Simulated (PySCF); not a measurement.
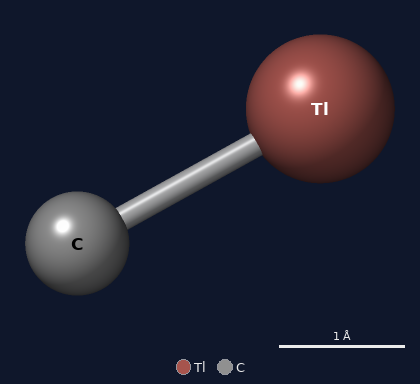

A diatomic species, drawn at its CCSD(T)/aug-cc-pVDZ(-PP) (ROHF) bond length. Charge −1, triplet. Singly occupied orbitals: π↑ σ↑. Program: PySCF 2.14.0; Tl aug-cc-pVDZ-PP with ECP60, C aug-cc-pVDZ; scalar-relativistic core potentials.

Give the equilibrium distance, the harmonic wavenumber and the dissociation energy to ground-configuration atoms with B97-3/aug-cc-pVDZ(-PP) (UKS); CCSD(T)/aug-cc-pVDZ(-PP) (ROHF); LC-wPBE/aug-cc-pVDZ(-PP) (UKS); MN15/aug-cc-pVDZ(-PP) (UKS); PBE/aug-cc-pVDZ(-PP) (UKS); PBE0/aug-cc-pVDZ(-PP) (UKS); PW91/aug-cc-pVDZ(-PP) (UKS); SCS-MP2/aug-cc-pVDZ(-PP) (ROHF).

The species is CTl(-).

```tsv
level	r_e (Å)	ω_e (cm⁻¹)	D_e (eV)
B97-3/aug-cc-pVDZ(-PP) (UKS)	2.251	368	1.93
CCSD(T)/aug-cc-pVDZ(-PP) (ROHF)	2.238	412	1.93
LC-wPBE/aug-cc-pVDZ(-PP) (UKS)	2.250	359	1.68
MN15/aug-cc-pVDZ(-PP) (UKS)	2.228	392	2.15
PBE/aug-cc-pVDZ(-PP) (UKS)	2.200	427	2.19
PBE0/aug-cc-pVDZ(-PP) (UKS)	2.232	379	1.94
PW91/aug-cc-pVDZ(-PP) (UKS)	2.198	428	2.22
SCS-MP2/aug-cc-pVDZ(-PP) (ROHF)	2.174	530	1.79
```

The run warned: large T1 diagnostic. The determinant isn't a pure spin state (⟨S²⟩ up to 2.66).
